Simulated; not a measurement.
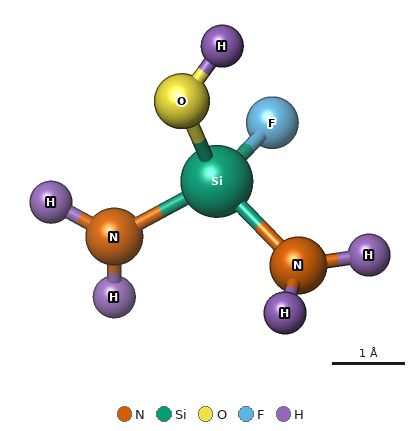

The starting structure (ball-and-stick view, seen at a tilt). Bond lengths as drawn: F–Si 1.60 Å, H–N 1.00 to 1.01 Å, H–O 0.96 Å, N–Si 1.68 to 1.69 Å and O–Si 1.64 Å.

**Run report: SiN2H5OF (charge −1), geometry relaxation (part 1 of 2)**

The run: geometry relaxation of SiN2H5OF, charge −1, multiplicity 2. Method and program: wB97X-V/def2-SVP, UKS.

The geometry comes from this level: PBE0-D4/def2-TZVP.

What the program printed:
```
The last accepted step is kept in runs//last_step.txt (removed where the run ends without a failure and the disk answers)
Functional definition: wB97X-V
  name "wB97X-V"
  parameter omega = 0.3/bohr
  parameter cx = 0.167
  parameter cx1 = 0.603
  parameter cx2 = 1.194
  parameter css0 = 0.556
  parameter css1 = -0.257
  parameter cos0 = 1.219
  parameter cos1 = -1.850
  parameter b = 6.0
  parameter c = 0.01
  exchange = spin_sum(e_x_unif_sr(omega)*poly(b97_u_x, 1 - cx, cx1, cx2)) + cx*exact_x_sr(omega) + exact_x_lr(omega)
  correlation = spin_sum(e_c_pw_same_spin*poly(b97_u_same, css0, css1))
      + integral(e_c_pw_opposite_spin*poly(b97_u_opposite, cos0, cos1)) + vv10(b, c)
1035 factors; integrals over basis functions are off by at most 3.6e-4 eV
312 factors; integrals over basis functions are off by at most 4.0e-7 eV
mean field evaluation 1: about -15687.1525 eV, gradient 3.4e1 eV
mean field evaluation 2: about -15688.5784 eV, gradient 3.0e1 eV
mean field evaluation 4: about -15691.8489 eV, gradient 1.3e0 eV
mean field evaluation 8: about -15691.8678 eV, gradient 1.1e-1 eV
mean field evaluation 16: about -15691.8694 eV, gradient 3.6e-3 eV
mean field evaluation 32: about -15691.8695 eV, gradient 1.5e-5 eV
mean field -15691.86945072 eV, -576.6655659829 hartree, gradient 1.5e-5 eV, S^2 0.751085; 4 other end points of the search recorded, 0 dependent functions left out
the calculation of the forces begins
reference -15691.86945229 eV, -576.6655660406 hartree; 26, 25 occupied and 73, 74 virtual orbitals, 1035 factors
relax step   1: F+E_penalty+E_count = -15691.86945072 eV  Δ(F+E_penalty+E_count) = +0.000e0 eV  max|allowed force component| = 1.529e0 eV/Å  Δτ_max = 0.0000 Å  (77 SCF iters, accepted)
these checks for a lower state are left out or cut short: starts, cluster_reference, orbital_swaps, neighbouring_geometries, increment
1035 factors; integrals over basis functions are off by at most 4.0e-4 eV
312 factors; integrals over basis functions are off by at most 4.1e-7 eV
mean field -15692.05949437 eV, -576.6725499582 hartree, gradient 2.1e-5 eV, S^2 0.751350; 0 other end points of the search recorded, 0 dependent functions left out
[... from here on the field's lines of each further geometry are left out, up to the last ...]
relax step   2: F+E_penalty+E_count = -15692.05949437 eV  Δ(F+E_penalty+E_count) = -1.900e-1 eV  max|allowed force component| = 8.949e-1 eV/Å  Δτ_max = 0.0462 Å  (50 SCF iters, accepted)
relax step   3: F+E_penalty+E_count = -15692.19758455 eV  Δ(F+E_penalty+E_count) = -1.381e-1 eV  max|allowed force component| = 7.144e-1 eV/Å  Δτ_max = 0.1187 Å  (53 SCF iters, accepted)
relax step   4: F+E_penalty+E_count = -15692.49371243 eV  Δ(F+E_penalty+E_count) = -2.961e-1 eV  max|allowed force component| = 1.086e0 eV/Å  Δτ_max = 0.2000 Å  (43 SCF iters, accepted)
relax step   5: F+E_penalty+E_count = -15692.35208225 eV  Δ(F+E_penalty+E_count) = +1.416e-1 eV  max|allowed force component| = 3.071e0 eV/Å  Δτ_max = 0.1953 Å  (43 SCF iters, rejected (line search))
relax step   6: F+E_penalty+E_count = -15692.71644756 eV  Δ(F+E_penalty+E_count) = -2.227e-1 eV  max|allowed force component| = 1.359e0 eV/Å  Δτ_max = 0.0951 Å  (40 SCF iters, accepted)
relax step   7: F+E_penalty+E_count = -15692.90284905 eV  Δ(F+E_penalty+E_count) = -1.864e-1 eV  max|allowed force component| = 9.206e-1 eV/Å  Δτ_max = 0.0975 Å  (37 SCF iters, accepted)
relax step   8: F+E_penalty+E_count = -15692.97951824 eV  Δ(F+E_penalty+E_count) = -7.667e-2 eV  max|allowed force component| = 1.616e0 eV/Å  Δτ_max = 0.1469 Å  (35 SCF iters, accepted)
relax step   9: F+E_penalty+E_count = -15693.01875829 eV  Δ(F+E_penalty+E_count) = -3.924e-2 eV  max|allowed force component| = 1.355e0 eV/Å  Δτ_max = 0.1459 Å  (35 SCF iters, accepted)
relax step  10: F+E_penalty+E_count = -15693.13645157 eV  Δ(F+E_penalty+E_count) = -1.177e-1 eV  max|allowed force component| = 4.335e-1 eV/Å  Δτ_max = 0.2000 Å  (35 SCF iters, accepted)
relax step  11: F+E_penalty+E_count = -15693.16763867 eV  Δ(F+E_penalty+E_count) = -3.119e-2 eV  max|allowed force component| = 2.746e-1 eV/Å  Δτ_max = 0.0589 Å  (31 SCF iters, accepted)
relax step  12: F+E_penalty+E_count = -15693.18236189 eV  Δ(F+E_penalty+E_count) = -1.472e-2 eV  max|allowed force component| = 2.380e-1 eV/Å  Δτ_max = 0.0818 Å  (34 SCF iters, accepted)
relax step  13: F+E_penalty+E_count = -15693.18477490 eV  Δ(F+E_penalty+E_count) = -2.413e-3 eV  max|allowed force component| = 9.008e-2 eV/Å  Δτ_max = 0.0297 Å  (32 SCF iters, accepted)
relax step  14: F+E_penalty+E_count = -15693.18464568 eV  Δ(F+E_penalty+E_count) = +1.292e-4 eV  max|allowed force component| = 1.302e-1 eV/Å  Δτ_max = 0.0261 Å  (31 SCF iters, rejected (line search))
relax step  15: F+E_penalty+E_count = -15693.18576950 eV  Δ(F+E_penalty+E_count) = -9.946e-4 eV  max|allowed force component| = 2.831e-2 eV/Å  Δτ_max = 0.0127 Å  (32 SCF iters, accepted)
relax step  16: F+E_penalty+E_count = -15693.18646721 eV  Δ(F+E_penalty+E_count) = -6.977e-4 eV  max|allowed force component| = 5.686e-2 eV/Å  Δτ_max = 0.0356 Å  (31 SCF iters, accepted)
relax step  17: F+E_penalty+E_count = -15693.18712723 eV  Δ(F+E_penalty+E_count) = -6.600e-4 eV  max|allowed force component| = 9.766e-2 eV/Å  Δτ_max = 0.0454 Å  (31 SCF iters, accepted)
relax step  18: F+E_penalty+E_count = -15693.18769078 eV  Δ(F+E_penalty+E_count) = -5.635e-4 eV  max|allowed force component| = 8.949e-2 eV/Å  Δτ_max = 0.0262 Å  (32 SCF iters, accepted)
relax step  19: F+E_penalty+E_count = -15693.18825541 eV  Δ(F+E_penalty+E_count) = -5.646e-4 eV  max|allowed force component| = 7.508e-2 eV/Å  Δτ_max = 0.0362 Å  (31 SCF iters, accepted)
relax step  20: F+E_penalty+E_count = -15693.18852008 eV  Δ(F+E_penalty+E_count) = -2.647e-4 eV  max|allowed force component| = 6.708e-2 eV/Å  Δτ_max = 0.0276 Å  (32 SCF iters, accepted)
relax step  21: F+E_penalty+E_count = -15693.18872108 eV  Δ(F+E_penalty+E_count) = -2.010e-4 eV  max|allowed force component| = 4.860e-2 eV/Å  Δτ_max = 0.0200 Å  (32 SCF iters, accepted)
relax step  22: F+E_penalty+E_count = -15693.18884617 eV  Δ(F+E_penalty+E_count) = -1.251e-4 eV  max|allowed force component| = 2.396e-2 eV/Å  Δτ_max = 0.0190 Å  (32 SCF iters, accepted)
relax step  23: F+E_penalty+E_count = -15693.18886616 eV  Δ(F+E_penalty+E_count) = -2.000e-5 eV  max|allowed force component| = 1.027e-2 eV/Å  Δτ_max = 0.0125 Å  (30 SCF iters, accepted)
the calculation of the forces begins
reference -15693.18888460 eV, -576.7140542836 hartree; 26, 25 occupied and 73, 74 virtual orbitals, 1035 factors
relax step  24: F+E_penalty+E_count = -15693.18888552 eV  Δ(F+E_penalty+E_count) = -1.936e-5 eV  max|allowed force component| = 4.940e-3 eV/Å  Δτ_max = 0.0018 Å  (25 SCF iters, accepted)
1035 factors; integrals over basis functions are off by at most 5.1e-4 eV
312 factors; integrals over basis functions are off by at most 4.7e-7 eV
mean field evaluation 192: about -15693.1883 eV, gradient 1.3e-1 eV
```

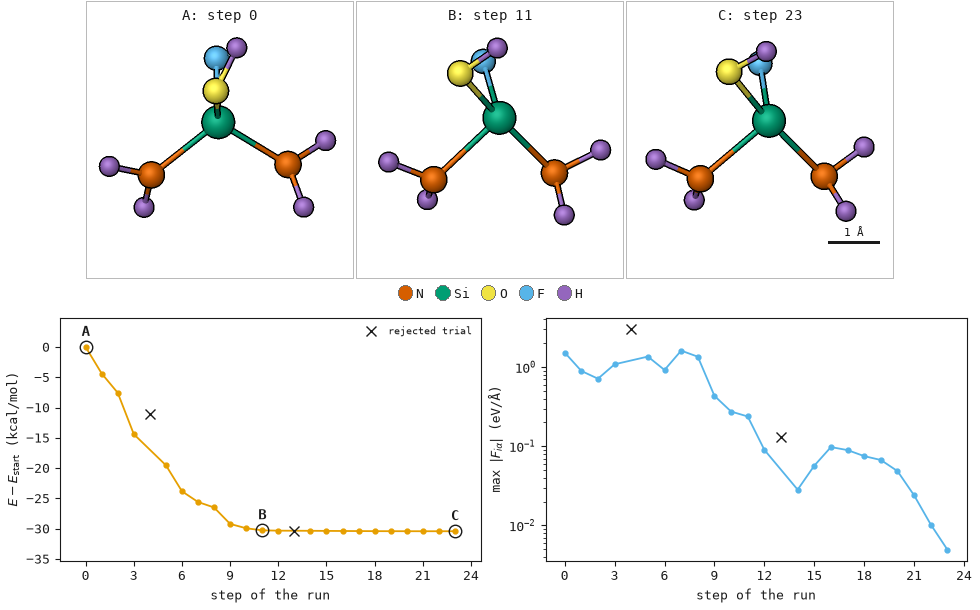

Frames of the relaxation (ball-and-stick view, seen at a tilt) above the curves, on which the letters mark them (the first geometry is step 0 here and step 1 in the log).

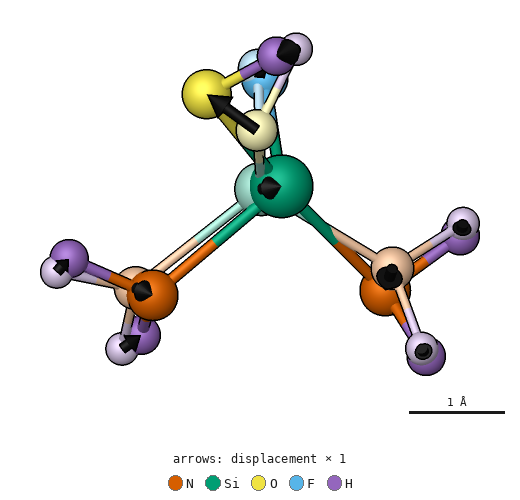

Start (faint) and end (solid) with the displacements as black arrows, at true length (ball-and-stick view, seen at a tilt). The two geometries are laid on each other by the best rigid fit. Over 23 geometry steps the energy falls by 30.4 kcal/mol. Largest force component: 1.5 eV/Å at the start, 0.0049 eV/Å at the end. The line search rejected the trial steps at points 4, 13 (counted from 0) and went back. The atom that moves furthest after the best rigid fit is O4 (0.65 Å). By element the largest moves are O 0.65 Å, N 0.42 Å, H 0.39 Å, Si 0.30 Å, F 0.13 Å. Among the contacts that change: Si2–N3 1.695 → 1.880 Å, Si2–O4 1.637 → 1.783 Å, N1–Si2 1.685 → 1.777 Å, Si2–F5 1.605 → 1.692 Å. Among the angles that change: N3–Si2–O4 119.6° → 168.2°, N1–Si2–N3 109.0° → 92.5°, Si2–N3–H9 121.7° → 107.0°. (Atoms are counted from 1 in the order of the input.)

```
mean field -15693.18888552 eV, -576.7140543174 hartree, gradient 4.0e-5 eV, S^2 0.753382; 1 other end points of the search recorded, 0 dependent functions left out
the calculation of the forces begins
reference -15693.18888460 eV, -576.7140542836 hartree; 26, 25 occupied and 73, 74 virtual orbitals, 1035 factors
Total energy: -15693.18888460 eV, -576.7140542836 hartree
Atom 0 at    -0.217986     1.415255     0.169834 Å, force     0.000102    -0.000962    -0.001410 eV/Å
Atom 1 at     0.296690    -0.248229    -0.186999 Å, force    -0.000644     0.000545     0.004940 eV/Å
Atom 2 at    -0.893555    -0.976144     1.073400 Å, force    -0.000050     0.002080    -0.000934 eV/Å
Atom 3 at     1.683326     0.309615    -1.159698 Å, force     0.002059     0.002144    -0.002037 eV/Å
Atom 4 at    -0.617297    -0.839819    -1.482292 Å, force    -0.001826    -0.001117    -0.002587 eV/Å
Atom 5 at    -1.222438     1.501343     0.310652 Å, force     0.000299    -0.000034     0.000762 eV/Å
Atom 6 at     0.109404     2.100575    -0.508031 Å, force    -0.000173     0.000895    -0.000068 eV/Å
Atom 7 at    -0.953014    -1.981485     0.879793 Å, force    -0.000527    -0.002985    -0.000969 eV/Å
Atom 8 at    -0.429928    -0.929098     1.986692 Å, force     0.000801     0.000564     0.001580 eV/Å
Atom 9 at     2.327796    -0.403215    -1.080451 Å, force    -0.000041    -0.001129     0.000722 eV/Å
Dipole moment:     0.034418    -0.089667     0.070357 e Å
```

Trajectory as extended XYZ (Å, eV, eV/Å), 24 frames, from step=1 to step=24:
```
10
Properties=species:S:1:pos:R:3:forces:R:3 step=1 energy=-15691.86945
N    -0.4158    1.4954   -0.0248    0.0002   0.3572   0.1088
Si    0.0634   -0.0964   -0.2983    0.5572  -0.0271   1.1050
N    -0.4887   -1.0651    0.9778   -0.7070   0.2264  -0.0332
O     1.6710    0.0226   -0.5851    0.8438   1.4372   0.3990
F    -0.5539   -0.8271   -1.5866   -0.8159  -0.6683  -1.5292
H    -1.3283    1.7231    0.3273   -0.9838   0.1687   0.4227
H     0.0466    2.2720   -0.4641    0.4701   0.6885  -0.4692
H    -0.7412   -2.0271    0.8311   -0.1935  -1.2125  -0.2198
H    -0.2389   -0.8737    1.9325    0.3318   0.2936   0.9740
H     2.0688   -0.6749   -1.1069    0.4970  -1.2636  -0.7582
10
Properties=species:S:1:pos:R:3:forces:R:3 step=2 energy=-15692.05949
N    -0.4219    1.5188   -0.0256   -0.2150   0.5367   0.0340
Si    0.0731   -0.0905   -0.2897    0.6091  -0.1180   0.7982
N    -0.5057   -1.0752    0.9856   -0.6443  -0.0988   0.2285
O     1.6952    0.0251   -0.5974    0.6120   0.7467  -0.0131
F    -0.5663   -0.8110   -1.6000   -0.5293  -0.3177  -0.8949
H    -1.3489    1.7430    0.3418   -0.2191   0.0003   0.0924
H     0.0363    2.3038   -0.4906    0.0929   0.1002  -0.1323
H    -0.7196   -2.0671    0.8272    0.0607  -0.3640  -0.0946
H    -0.2471   -0.8813    1.9561    0.1605   0.1043   0.2032
H     2.0879   -0.7169   -1.1046    0.0725  -0.5897  -0.2214
10
Properties=species:S:1:pos:R:3:forces:R:3 step=3 energy=-15692.19758
N    -0.4304    1.5644   -0.0193   -0.2566   0.3884  -0.0144
Si    0.0967   -0.0720   -0.2617    0.6705  -0.3787  -0.0144
N    -0.5565   -1.0851    0.9959   -0.5249  -0.5149   0.3148
O     1.7373    0.0277   -0.6261    0.0435   0.0207  -0.2595
F    -0.6051   -0.7478   -1.6147   -0.0738   0.1878   0.1072
H    -1.3729    1.7721    0.3531    0.3821  -0.1001  -0.2240
H    -0.0053    2.3437   -0.5482   -0.2246  -0.4044   0.2139
H    -0.6300   -2.1225    0.8057    0.2292   0.7144   0.0529
H    -0.2465   -0.9088    1.9700    0.0435  -0.0691  -0.4330
H     2.0957   -0.8229   -1.0518   -0.2890   0.1562   0.2565
10
Properties=species:S:1:pos:R:3:forces:R:3 step=4 energy=-15692.49371
N    -0.3881    1.5836    0.0925   -0.3661   0.1692  -0.1884
Si    0.1474   -0.0763   -0.2087   -0.3104  -1.0859   0.3161
N    -0.6889   -1.0740    1.0598    0.1687   0.1347   0.0485
O     1.7408    0.0853   -0.7030    0.8122  -0.1268  -0.5633
F    -0.7170   -0.5977   -1.5445   -0.0979   0.2177  -0.0039
H    -1.4153    1.7186    0.1729    0.7401  -0.2022  -0.1168
H    -0.0138    2.2424   -0.6056   -0.1719  -0.2404   0.2968
H    -0.5715   -2.0580    0.7217    0.0961   0.5843   0.3050
H    -0.0902   -1.0007    1.9105   -0.3153  -0.2204  -0.5002
H     2.0796   -0.8745   -0.8927   -0.5556   0.7696   0.4061
10
Properties=species:S:1:pos:R:3:forces:R:3 step=5 energy=-15692.35208 accepted=F
N    -0.3233    1.5294    0.1909   -1.8454   0.7670  -1.3198
Si    0.1848   -0.1439   -0.2111   -1.3588  -0.4722   0.1084
N    -0.8075   -1.0255    1.1130    2.4898  -0.9327   0.6629
O     1.7270    0.1921   -0.8492    1.6676  -2.6173  -0.0049
F    -0.8555   -0.4607   -1.5297    0.4832   0.0544   0.3104
H    -1.3968    1.5926    0.0321    2.1272  -0.3572   0.5868
H     0.0177    2.1205   -0.6003    0.0205  -0.3340   0.7111
H    -0.5591   -1.9745    0.7140   -0.6589   0.5764   0.4237
H     0.0006   -1.0473    1.8550   -1.7249   0.2441  -1.0956
H     2.0951   -0.8339   -0.7117   -1.2001   3.0714  -0.3830
10
Properties=species:S:1:pos:R:3:forces:R:3 step=6 energy=-15692.71645
N    -0.3513    1.5352    0.1074   -0.3690   0.3328  -0.0818
Si    0.1681   -0.1304   -0.2164   -0.1361  -0.9456  -0.1595
N    -0.7250   -1.0482    1.0647   -0.0203  -0.3117   0.6229
O     1.7484    0.1497   -0.7725    1.0078  -0.6282  -0.5934
F    -0.7582   -0.5504   -1.5595   -0.0210   0.1244   0.0333
H    -1.3790    1.6506    0.1570    0.6457  -0.1984  -0.0287
H     0.0018    2.1971   -0.5962   -0.0700  -0.2600   0.2585
H    -0.5793   -2.0337    0.7596   -0.0728   0.5002   0.1548
H    -0.1157   -1.0009    1.9112   -0.3831   0.0274  -0.4856
H     2.0732   -0.8202   -0.8525   -0.5812   1.3590   0.2795
10
Properties=species:S:1:pos:R:3:forces:R:3 step=7 energy=-15692.90285
N    -0.3174    1.4886    0.1208   -0.1653   0.0845   0.0657
Si    0.1903   -0.1992   -0.2279   -0.2264   0.2253  -0.4110
N    -0.7720   -1.0346    1.0862    0.0770  -0.1750   0.4146
O     1.7679    0.2083   -0.8480    0.2255  -0.6905  -0.1449
F    -0.7901   -0.5249   -1.5716    0.1342  -0.0774   0.1091
H    -1.3391    1.5975    0.1486    0.3196  -0.2152   0.0700
H     0.0168    2.1534   -0.5821    0.1132  -0.1857   0.0980
H    -0.5986   -2.0052    0.7855   -0.2229  -0.0098   0.1272
H    -0.1381   -0.9908    1.9073   -0.3169   0.1233  -0.2146
H     2.0634   -0.7442   -0.8160    0.0619   0.9206  -0.1140
```

Timing: the run behind this (10 atoms in its input) took 8.1 min on one thread of Arm Neoverse V2. The command was `dft run input.yaml --threads 1 --pin off --max-ram 3480MiB --events-out events.jsonl --progress --plain --runs-dir runs`. The host was shared with other jobs. The program was a development build.
